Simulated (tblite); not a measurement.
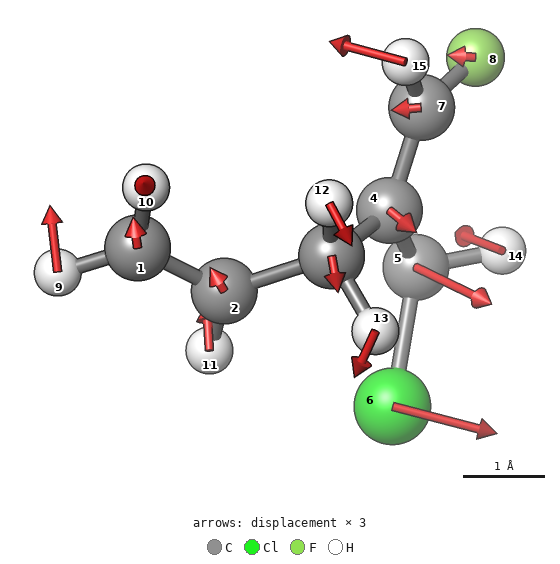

A relaxation of C6H7ClF (multiplicity 2). The starting structure is drawn; red arrows show the displacements, magnified 3 times. The two geometries are superimposed by the best rigid fit.

A ball-and-stick model, seen at a tilt.

Theory: tblite 0.8.0, GFN2-xTB geometry optimisation, gas phase. 

> What happened in the run?

The atom that moves furthest after the best rigid fit is a C atom (0.46 Å). Largest moves by element: C 0.46 Å, Cl 0.45 Å, H 0.39 Å, F 0.12 Å. Among the contacts that change: C–C 1.473 → 1.383 Å, C–Cl 1.773 → 1.699 Å, C–H 1.135 → 1.092 Å, C–C 1.474 → 1.510 Å. Bond angles that change, for instance: C–C–H 105.7° → 121.9°, C–C–Cl 107.9° → 122.9°, C–C–H 125.1° → 115.1°. Among other motions, groups turn about C–C by about 20°. The energy falls by 24.4 kcal/mol in 80 geometry steps.

Cost: the GFN2-xTB geometry optimisation behind this (15 atoms in its input) needed 0.46 s of wall time on one thread of Arm Neoverse V2, with a peak memory of 0.18 GiB. The host was shared with other jobs, which can slow a run.
